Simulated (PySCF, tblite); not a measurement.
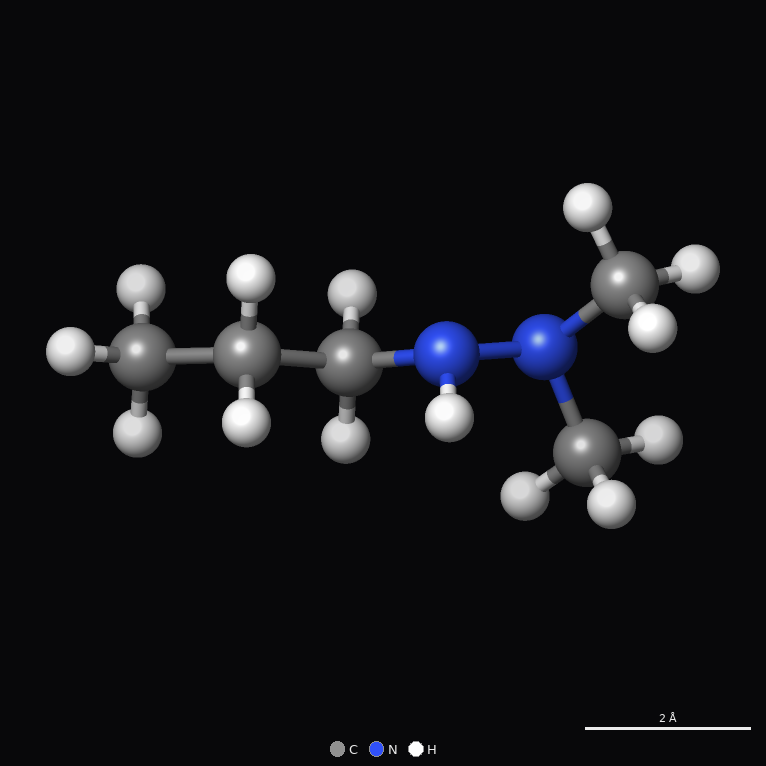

Ball-and-stick drawing of a structure.

The geometry was computed by an optimisation with GFN2-xTB. A GFN2-xTB frequency run at this geometry shows a minimum.

**Count the atoms of each element.**

C5H14N2, 21 atoms: 5 carbon, 14 hydrogen and 2 nitrogen.

**Give the symmetry (Schoenflies symbol).**

C1.

More results for the same structure follow; atom numbers are the same in all pictures, views and colours differ.

Geometry

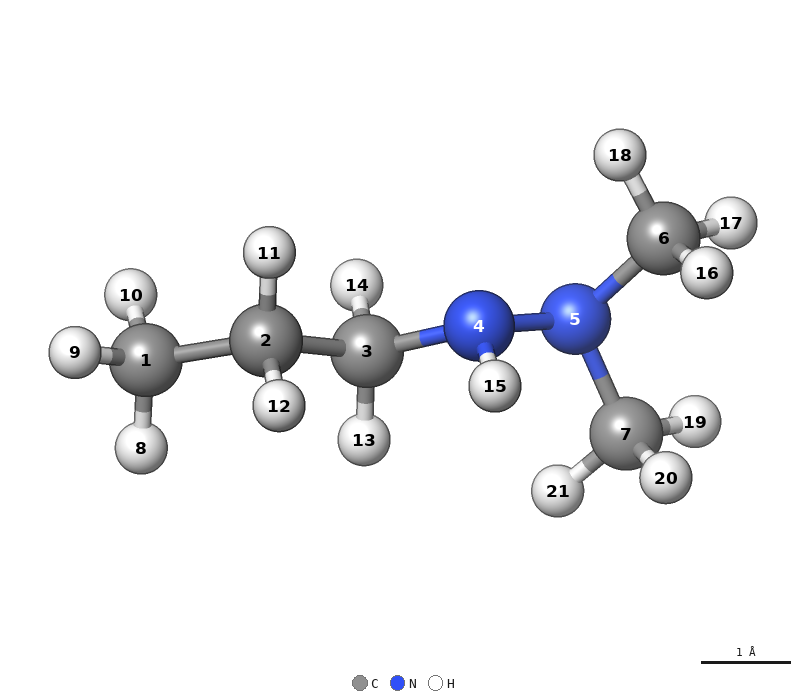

The atoms are numbered. A GFN2-xTB frequency run at this geometry shows a minimum.

Estimate the angles C1–C2–H11, C2–C1–H10, C3–C2–H11, C3–C2–H12, C3–N4–H15, N4–C3–H13, N4–C3–H14, N5–N4–H15, N5–C6–H16, N5–C6–H17, N5–C7–H19, N5–C7–H21.

```
    angle  degrees
C1–C2–H11    110.0
C2–C1–H10    110.5
C3–C2–H11    108.7
C3–C2–H12    109.1
C3–N4–H15    110.5
N4–C3–H13    113.3
N4–C3–H14    106.6
N5–N4–H15    111.6
N5–C6–H16    112.7
N5–C6–H17    108.8
N5–C7–H19    109.0
N5–C7–H21    109.4
```

Dipole moment

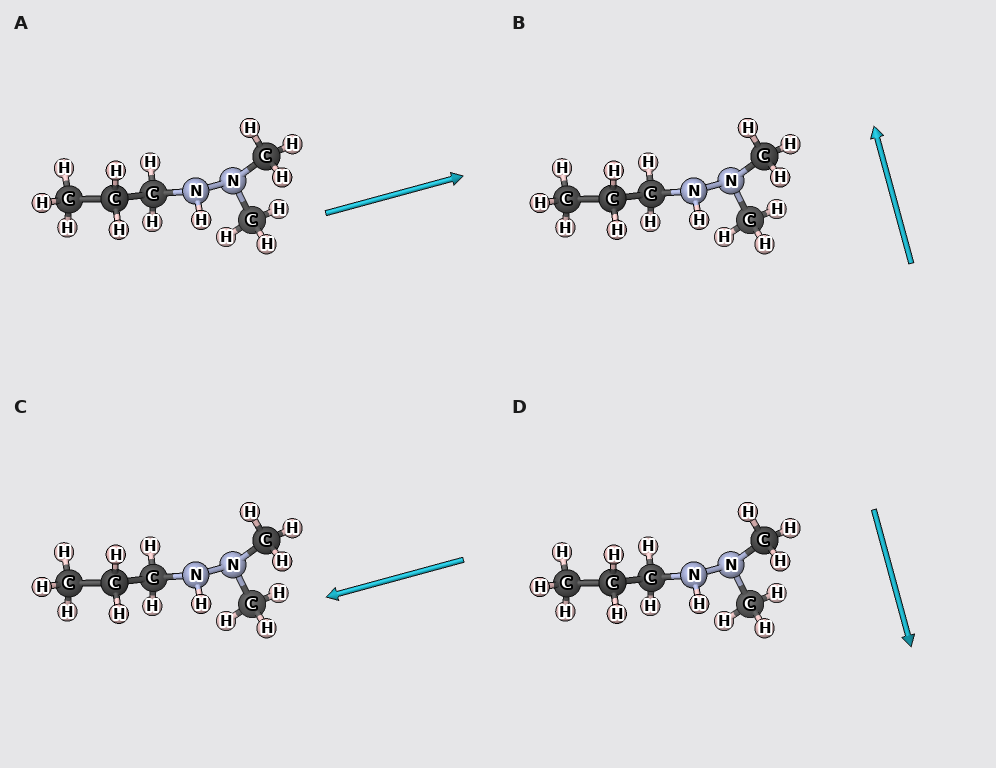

The same molecule four times, each with an arrow. A GFN2-xTB frequency run at this geometry shows a minimum. Properties computed with PBE0/pcSseg-1, gas phase (PySCF 2.14.0).

**Which arrow points along the dipole moment, from the negative to the positive end?**

D. The dipole moment is 1.23 D.

Charges

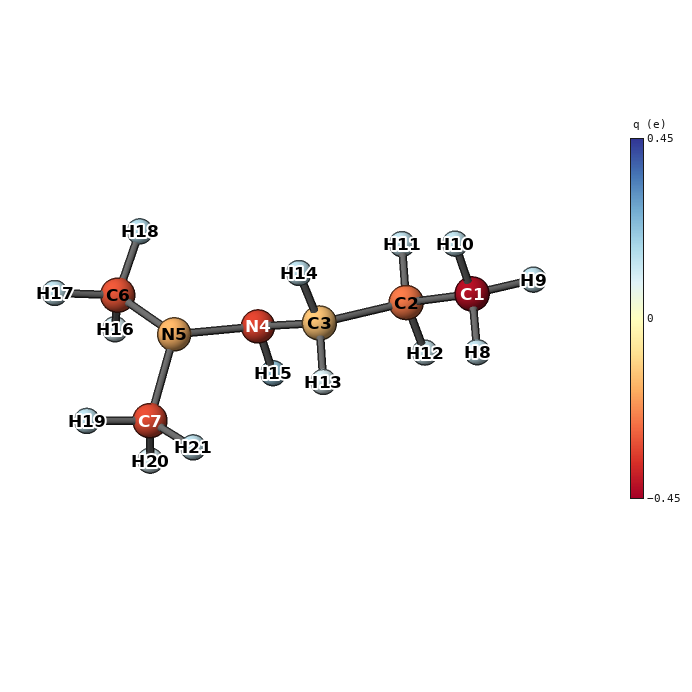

Atoms are coloured by their IAO charges. A GFN2-xTB frequency run at this geometry shows a minimum. Level of theory: PBE0/pcSseg-1, gas phase (PySCF 2.14.0).

List the IAO charges.

| atom | value (e) |
| --- | --- |
| C1 | −0.42 |
| C2 | −0.25 |
| C3 | −0.14 |
| N4 | −0.33 |
| N5 | −0.16 |
| C6 | −0.30 |
| C7 | −0.32 |
| H8 | 0.13 |
| H9 | 0.14 |
| H10 | 0.14 |
| H11 | 0.14 |
| H12 | 0.12 |
| H13 | 0.09 |
| H14 | 0.14 |
| H15 | 0.21 |
| H16 | 0.10 |
| H17 | 0.14 |
| H18 | 0.16 |
| H19 | 0.15 |
| H20 | 0.10 |
| H21 | 0.14 |

Quadrupole coupling

A GFN2-xTB frequency run at this geometry shows a minimum. Electric field gradients from the ground-state density, PBE0/pcSseg-1 (PySCF 2.14.0), non-relativistic apart from any core potentials.

Give the largest field-gradient component, the quadrupole coupling constant and the asymmetry for 14N at N4 (Q = 20.44 mb), 14N at N5 (Q = 20.44 mb), 2H at H8 (Q = 2.86 mb), 2H at H9 (Q = 2.86 mb).

```csv
atom,V_zz (a.u.),e²qQ/h (MHz),η
N4,−1.441,−6.92,0.35
N5,−1.456,−6.99,0.33
H8,0.315,0.211,0.02
H9,0.317,0.213,0.01
```

Wall times with 21 atoms in the input: PBE0/pcSseg-1 NMR shielding in PySCF, 27 s, on one thread of Arm Neoverse V1. Time covers all that its run computed. The hosts were shared, so the times are rough.
